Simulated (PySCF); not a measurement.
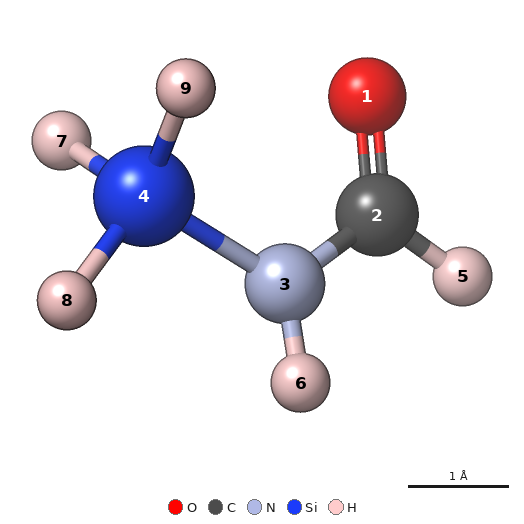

Orthographic view with a scale bar. Computed geometry: PBE0-D3(BJ)/def2-SVP optimisation. No frequency run is at hand to confirm it as a minimum.

Write Cartesian coordinates in Å in the frame of the picture: x to the right, y up, z towards the viewer, origin at the mean of the atomic positions.

```xyz
9
CH5NOSi
O    1.17   1.24  -1.01
C    1.27   0.05  -0.78
N    0.35  -0.64  -0.05
Si  -1.06   0.24   0.58
H    2.13  -0.57  -1.15
H    0.50  -1.63   0.10
H   -1.89   0.79  -0.52
H   -1.83  -0.80   1.32
H   -0.64   1.32   1.52
```

The PBE0-D3(BJ)/def2-SVP geometry optimisation behind this (9 atoms in its input) took 13 s of wall time on one thread (processor not recorded).
